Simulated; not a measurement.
Run report: GeSiNH6ClOF2, geometry relaxation (part 2 of 2)

GeSiNH6ClOF2; RKS PBE/def2-SVP. The input holds or restrains some coordinates. It belongs to a series of runs on one base structure; here: pulled along the bonds that form and break, towards end A.

Geometry of the input (Å):
```
Ge 0.0000  0.0000  0.0000
O  0.0000  0.0000  2.1200
H  -0.9095  -0.2814  2.4571
Cl 2.0935  0.0000  -0.7393
F  -0.7913  1.3709  -0.5594
F  -0.7913  -1.3709  -0.5594
N  1.1590  1.7479  0.6969
H  2.0156  1.6075  1.3053
Si 0.6428  3.4285  0.2261
H  0.0517  3.4008  -1.1086
H  -0.3425  3.9219  1.1839
H  1.8045  4.3128  0.2249
H  0.7105  1.0715  1.7912
```

Trajectory as extended XYZ, continued
```
13
Properties=species:S:1:pos:R:3:forces:R:3 step=4 energy=-85942.37959
Ge   -0.1197   -0.2679    0.0860    2.6313   3.7060   0.4885
O    -0.1436   -0.3752    1.8702    0.0770  -0.1106  -0.0923
H    -0.9585   -0.2992    2.4203    0.1496  -0.0527  -0.7394
Cl    1.9937   -0.1203   -0.7427   -1.4359  -1.0068   0.3461
F    -0.8390    1.2583   -0.5353   -0.2437  -1.4776   0.4322
F    -0.9053   -1.5412   -0.6381   -1.2446  -1.8623  -0.9802
N     1.3436    2.1272    1.0452    0.2304  -2.1286   1.8695
H     2.2360    1.6721    1.2717    0.6527   1.0519  -1.1780
Si    0.6665    3.4809    0.2482    0.2833   0.4127   0.1034
H     0.0639    3.3955   -1.1210    0.1219  -0.0773  -0.1050
H    -0.3761    3.9555    1.1938   -0.3609   0.2853   0.0588
H     1.8383    4.3727    0.2107    0.2731   0.7401  -0.2325
H     0.8431    1.5509    1.7295   -1.1343   0.5199   0.0290
13
Properties=species:S:1:pos:R:3:forces:R:3 step=5 energy=-85943.18993
Ge   -0.0795   -0.2806    0.0436    0.4164   1.6334  -0.0738
O    -0.1036   -0.4187    1.8019   -0.1142  -0.0122   0.6342
H    -0.9441   -0.3160    2.3164    0.4039  -0.0817  -0.7727
Cl    1.9374   -0.3111   -0.7605   -0.5666  -0.2606   0.1768
F    -0.9767    1.1572   -0.4991    0.2742  -0.8935   0.2505
F    -0.9264   -1.5930   -0.6475   -0.4499  -0.6635  -0.3478
N     1.3764    2.2090    1.2010    0.2954  -1.8109   0.9240
H     2.2913    1.6933    1.2110   -0.7412   1.0531  -0.5800
Si    0.7099    3.5387    0.2899    0.2430   0.0886   0.1844
H     0.1199    3.3798   -1.0930    0.1732  -0.1706   0.0678
H    -0.3984    4.0292    1.1766   -0.0360   0.1542  -0.0454
H     1.8519    4.4961    0.1693    0.0118   0.3014  -0.0614
H     0.7850    1.6255    1.8293    0.0900   0.6624  -0.3567
13
Properties=species:S:1:pos:R:3:forces:R:3 step=6 energy=-85943.44290
Ge   -0.1061   -0.3672    0.0395    0.7758   1.0462  -0.3326
O    -0.0086   -0.3611    1.8042   -0.9712  -0.1678   0.4556
H    -0.9361   -0.3374    2.1650    0.6865  -0.0953  -0.1555
Cl    1.8762   -0.4540   -0.7923   -0.2640  -0.1598   0.0088
F    -1.0212    1.0113   -0.5497    0.0267  -0.4969   0.0847
F    -0.9562   -1.7540   -0.5333   -0.3055  -0.2669  -0.0584
N     1.3099    2.1733    1.1285   -0.3124  -0.8339   0.8632
H     2.2362    1.7282    1.0803   -0.2260   0.3982  -0.2120
Si    0.7486    3.6328    0.3553    0.1300  -0.1191   0.0132
H     0.2513    3.4615   -1.0562    0.0363  -0.0158  -0.0078
H    -0.3944    4.1349    1.1913   -0.0019   0.0462   0.0051
H     1.8716    4.6279    0.3097    0.0171   0.1584  -0.0017
H     0.7718    1.7134    1.8964    0.4086   0.5066  -0.6624
13
Properties=species:S:1:pos:R:3:forces:R:3 step=7 energy=-85943.45526 accepted=F
Ge   -0.0780   -0.3415    0.0586   -0.4451   0.0901   0.3693
O    -0.1298   -0.3198    1.8584   -1.0464  -0.1089  -0.1599
H    -1.0912   -0.4511    2.1341    1.1996   0.1233  -0.3456
Cl    1.8599   -0.5017   -0.7929    0.1755  -0.0191  -0.0614
F    -1.1437    0.8877   -0.5853    0.2804  -0.0519   0.0525
F    -0.8981   -1.7926   -0.4632    0.0040   0.0591   0.1024
N     1.3715    2.1838    1.0696   -0.7254  -1.2734   1.1579
H     2.3373    1.8525    1.0055   -0.0691   0.1091  -0.0580
Si    0.7817    3.6676    0.3839   -0.1119   0.2725  -0.1806
H     0.3047    3.5050   -1.0354   -0.0103   0.0365  -0.0117
H    -0.3695    4.1450    1.2269    0.0029  -0.0408  -0.0152
H     1.8545    4.7295    0.3603    0.0099  -0.0579   0.0526
H     0.8438    1.6453    1.8182    0.7361   0.8613  -0.9023
13
Properties=species:S:1:pos:R:3:forces:R:3 step=8 energy=-85943.51075
Ge   -0.0928   -0.3653    0.0361    0.4271   0.5801  -0.2018
O    -0.0259   -0.3535    1.8050   -0.6092  -0.1130   0.3210
H    -0.9507   -0.3767    2.1568    0.4581  -0.0664  -0.1179
Cl    1.8654   -0.5478   -0.8155   -0.1717  -0.0532   0.0339
F    -1.0124    0.9911   -0.5745    0.0280  -0.2618   0.0178
F    -0.9983   -1.7456   -0.4937   -0.1575  -0.1109  -0.0076
N     1.3187    2.1779    1.1230   -0.2506  -0.6793   0.5812
H     2.2708    1.8014    1.0691   -0.1347   0.2091  -0.1044
Si    0.7527    3.6456    0.3660    0.0003  -0.0289   0.0042
H     0.2867    3.4736   -1.0561    0.0419  -0.0050  -0.0026
H    -0.4124    4.1246    1.1852   -0.0120   0.0296  -0.0018
H     1.8430    4.6830    0.3490    0.0164   0.0544   0.0226
H     0.7982    1.7011    1.8882    0.3639   0.4455  -0.5447
13
Properties=species:S:1:pos:R:3:forces:R:3 step=9 energy=-85943.54795
Ge   -0.0926   -0.3570    0.0330    0.0484   0.1456  -0.0009
O    -0.0523   -0.3252    1.8067   -0.3262  -0.0461   0.1757
H    -0.9672   -0.4429    2.1525    0.2780  -0.0436  -0.0971
Cl    1.8436   -0.6082   -0.8223   -0.0146  -0.0146  -0.0171
F    -1.0274    0.9573   -0.6255    0.0436  -0.0235  -0.0203
F    -1.0370   -1.7461   -0.4379    0.0123   0.0496   0.0381
N     1.3390    2.1780    1.1055   -0.2797  -0.5606   0.3934
H     2.3174    1.8803    1.0421   -0.1323   0.0789  -0.0071
Si    0.7495    3.6562    0.3785    0.0456   0.0308  -0.0151
H     0.3437    3.4931   -1.0639    0.0113   0.0093   0.0312
H    -0.4445    4.1099    1.1730    0.0067  -0.0244  -0.0205
H     1.8196    4.7209    0.4119   -0.0338   0.0029   0.0234
H     0.8511    1.6931    1.8850    0.3407   0.3955  -0.4836
13
Properties=species:S:1:pos:R:3:forces:R:3 step=10 energy=-85943.58134
Ge   -0.1164   -0.3521    0.0410    0.1072   0.2549   0.0192
O    -0.0635   -0.2784    1.8121   -0.2536  -0.0557   0.1683
H    -0.9258   -0.5837    2.1727    0.1998  -0.0022  -0.0773
Cl    1.8016   -0.6962   -0.8210    0.0045  -0.0030  -0.0400
F    -0.9980    0.9729   -0.6677    0.0525  -0.0353  -0.0106
F    -1.1192   -1.7179   -0.3640   -0.0375  -0.0239   0.0176
N     1.3583    2.1779    1.0639   -0.3551  -0.5219   0.3570
H     2.3471    1.9233    1.0188   -0.0066   0.0012  -0.0023
Si    0.7608    3.6726    0.3729   -0.0729   0.0311   0.0440
H     0.4529    3.5509   -1.0955    0.0317   0.0088   0.0041
H    -0.5024    4.0256    1.1113    0.0284  -0.0170  -0.0334
H     1.7576    4.7977    0.5249   -0.0163  -0.0190   0.0148
H     0.8899    1.7168    1.8692    0.3178   0.3820  -0.4614
13
Properties=species:S:1:pos:R:3:forces:R:3 step=11 energy=-85943.54241 accepted=F
Ge   -0.1487   -0.3364    0.0475    0.0850   0.4576  -0.0944
O    -0.1095   -0.1577    1.8138   -1.7157  -1.3593   0.8906
H    -0.8618   -0.7656    2.1927    1.6532   1.2870  -0.8300
Cl    1.7362   -0.7906   -0.8512   -0.0349  -0.0084   0.0021
F    -0.9667    0.9722   -0.7738    0.1301  -0.1558   0.1185
F    -1.2123   -1.6898   -0.2404    0.0014  -0.0209   0.0302
N     1.3909    2.1734    1.0230   -0.5481  -0.6073   0.5773
H     2.3885    1.9590    0.9718    0.0544  -0.0096  -0.0311
Si    0.7583    3.6790    0.3783   -0.0421   0.2359  -0.0422
H     0.6155    3.6157   -1.1294    0.0019   0.0019   0.2107
H    -0.5898    3.9069    1.0357    0.2284  -0.0538  -0.1468
H     1.6653    4.8698    0.6749   -0.1702  -0.1649  -0.0151
H     0.9770    1.7735    1.8959    0.3566   0.3977  -0.6698
13
Properties=species:S:1:pos:R:3:forces:R:3 step=12 energy=-85943.60534
Ge   -0.1271   -0.3503    0.0411    0.0958   0.2937   0.0313
O    -0.0888   -0.2188    1.8101   -0.1758  -0.0574   0.1247
H    -0.8898   -0.6559    2.1728    0.1360  -0.0017  -0.0546
Cl    1.7734   -0.7579   -0.8378   -0.0128  -0.0036  -0.0131
F    -0.9702    0.9646   -0.7301    0.0519  -0.0446   0.0073
F    -1.1669   -1.7111   -0.2896   -0.0084  -0.0096   0.0060
N     1.3698    2.1743    1.0389   -0.3922  -0.5301   0.3857
H     2.3630    1.9355    0.9941    0.0009   0.0136  -0.0158
Si    0.7599    3.6820    0.3810   -0.0230   0.0188  -0.0083
H     0.5180    3.5907   -1.1015    0.0274   0.0102   0.0112
H    -0.5373    3.9777    1.0806    0.0143  -0.0259  -0.0143
H     1.7131    4.8331    0.6034   -0.0146  -0.0067   0.0167
H     0.9259    1.7456    1.8757    0.3004   0.3434  -0.4769
13
Properties=species:S:1:pos:R:3:forces:R:3 step=13 energy=-85943.61566
Ge   -0.1478   -0.3369    0.0472    0.1251   0.2891  -0.0265
O    -0.1319   -0.1591    1.8129   -0.6050  -0.4568   0.3194
H    -0.8510   -0.7444    2.1768    0.5503   0.3971  -0.2530
Cl    1.7438   -0.7811   -0.8372    0.0042  -0.0084  -0.0066
F    -0.9680    0.9594   -0.7772    0.0481  -0.0391   0.0433
F    -1.1880   -1.7089   -0.2448    0.0012   0.0195   0.0289
N     1.3847    2.1738    1.0220   -0.4450  -0.5492   0.4292
H     2.3809    1.9476    0.9776    0.0085   0.0016  -0.0279
Si    0.7648    3.6863    0.3798   -0.0087   0.0333   0.0151
H     0.5732    3.6159   -1.1115    0.0235   0.0104   0.0280
H    -0.5555    3.9306    1.0561    0.0175  -0.0151  -0.0367
H     1.6814    4.8578    0.6568   -0.0334  -0.0250   0.0027
H     0.9565    1.7686    1.8802    0.3137   0.3426  -0.5158
13
Properties=species:S:1:pos:R:3:forces:R:3 step=14 energy=-85943.63669
Ge   -0.1676   -0.3263    0.0485    0.1247   0.2970  -0.0061
O    -0.1393   -0.1165    1.8089   -0.1124  -0.1147   0.1456
H    -0.7631   -0.7676    2.1972    0.0695   0.0493  -0.0450
Cl    1.6940   -0.8413   -0.8639    0.0021   0.0034   0.0098
F    -0.9511    0.9783   -0.7946    0.0261  -0.0233   0.0280
F    -1.2508   -1.6748   -0.1915    0.0062  -0.0018   0.0013
N     1.3949    2.1695    1.0133   -0.3828  -0.5336   0.3678
H     2.3921    1.9519    0.9415    0.0017   0.0035  -0.0192
Si    0.7601    3.6813    0.3831   -0.0050   0.0208   0.0112
H     0.7061    3.6489   -1.1191    0.0142  -0.0007   0.0077
H    -0.6195    3.8407    0.9545    0.0102  -0.0130  -0.0185
H     1.5862    4.8876    0.7683   -0.0168   0.0044   0.0130
H     1.0010    1.7779    1.8925    0.2621   0.3087  -0.4957
13
Properties=species:S:1:pos:R:3:forces:R:3 step=15 energy=-85943.63775
Ge   -0.1983   -0.3189    0.0750    0.1719   0.2300  -0.0713
O    -0.1621   -0.1055    1.8340   -0.0059  -0.0114   0.1000
H    -0.7282   -0.8004    2.2299    0.0037   0.0208  -0.0081
Cl    1.6514   -0.8708   -0.8453   -0.0244  -0.0103   0.0182
F    -0.9484    1.0018   -0.7703   -0.0152  -0.0316   0.0228
F    -1.3045   -1.6526   -0.1495    0.0194   0.0231  -0.0116
N     1.4299    2.1658    0.9585   -0.3778  -0.5305   0.4092
H     2.4329    1.9759    0.8746   -0.0370  -0.0083  -0.0102
Si    0.7655    3.6872    0.3796   -0.1137   0.1110  -0.0152
H     0.8622    3.7259   -1.1309   -0.0025   0.0380   0.1932
H    -0.6793    3.7211    0.8311    0.2213   0.0132  -0.0821
H     1.4688    4.9318    0.9178   -0.1147  -0.1995  -0.0884
H     1.0531    1.7482    1.8341    0.2750   0.3554  -0.4564
13
Properties=species:S:1:pos:R:3:forces:R:3 step=16 energy=-85943.64095
Ge   -0.2036   -0.3157    0.0525    0.1679   0.2571   0.0661
O    -0.1436   -0.0620    1.8066   -0.1090  -0.1384   0.1461
H    -0.6998   -0.7534    2.2253    0.0247   0.0433  -0.0329
Cl    1.6430   -0.8799   -0.8649   -0.0121   0.0104  -0.0138
F    -0.9791    0.9807   -0.8074    0.0277  -0.0233   0.0096
F    -1.3003   -1.6638   -0.1315    0.0229   0.0330  -0.0138
N     1.4204    2.1544    0.9823   -0.3452  -0.4971   0.4034
H     2.4158    1.9437    0.8576   -0.0565   0.0193   0.0078
Si    0.7600    3.6718    0.3891   -0.0387   0.1421   0.0132
H     0.8855    3.7269   -1.1149   -0.0042  -0.0326   0.1307
H    -0.6867    3.7113    0.8153    0.1377  -0.0040  -0.0509
H     1.4500    4.9140    0.9333   -0.0775  -0.1115  -0.0429
H     1.0814    1.7816    1.8955    0.2625   0.3017  -0.6227
13
Properties=species:S:1:pos:R:3:forces:R:3 step=17 energy=-85943.64586
Ge   -0.2006   -0.3523    0.0656    0.1334   0.3406   0.0030
O    -0.1446   -0.0757    1.8162   -0.0676  -0.0941   0.1166
H    -0.7139   -0.7493    2.2435    0.0083   0.0126  -0.0121
Cl    1.6483   -0.9292   -0.8370    0.0033   0.0004  -0.0073
F    -0.9647    0.9397   -0.8113    0.0151  -0.0473   0.0131
F    -1.3051   -1.6929   -0.1146    0.0158   0.0060   0.0005
N     1.4013    2.1567    0.9286   -0.3423  -0.4569   0.4247
H     2.3964    1.9496    0.7995   -0.0172   0.0141  -0.0045
Si    0.7645    3.7108    0.3990   -0.0046  -0.0398   0.0051
H     0.9196    3.8161   -1.0948   -0.0105  -0.0059   0.0507
H    -0.6842    3.7464    0.8011    0.0573  -0.0002  -0.0297
H     1.4524    4.9178    1.0032   -0.0254  -0.0284  -0.0055
H     1.0735    1.7719    1.8398    0.2344   0.2991  -0.5546
```

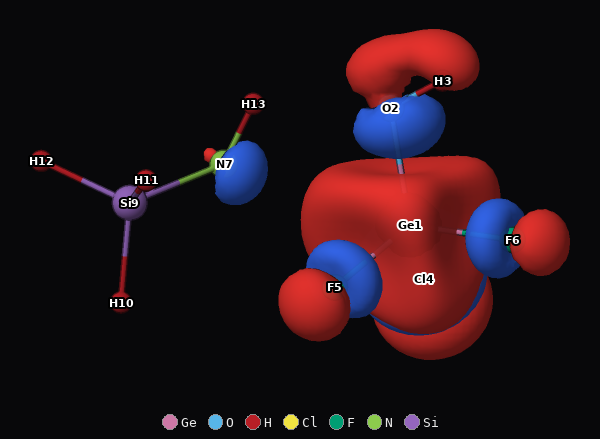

**Figure 1.** One frontier orbital at ±0.1 Å⁻³ᐟ² (blue and red are the two phases), seen face on. The LUMO, at −2.39 eV. Its weight (Hirshfeld) is mainly on Ge1 (35 %), Cl4 (25 %), O2 (15 %), F5 (10 %) and F6 (10 %).

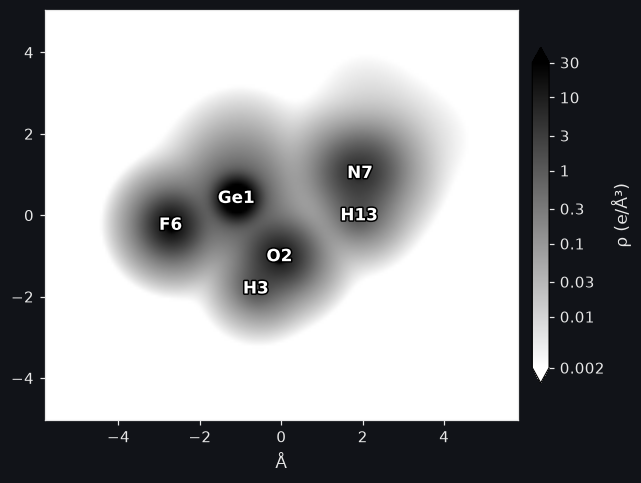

**Figure 2.** Electron density on the plane of atoms Ge1, O2 and H3. The section cuts through Ge, O, H, F and N sites. Ge1···N7 (3.10 Å): ρ is about 0.09 e/Å³ halfway. Ge–F (1.75 Å): ρ is about 0.91 e/Å³ halfway. N–H (1.04 Å): ρ at the midpoint is about 2.6 e/Å³, with its minimum of 2.1 e/Å³ about 0.8 Å from N.

A run of the PBE/def2-SVP relaxation behind this (13 atoms in its input) took 51 s of wall time on 4 threads of Arm Neoverse V2, with a peak memory of 0.25 GiB. The command was `dft run input.yaml --threads 4 --pin off --max-ram 5120MiB --backend cpu --events-out ev --progress --plain --runs-dir out`. The host was shared, and the program was a development build.
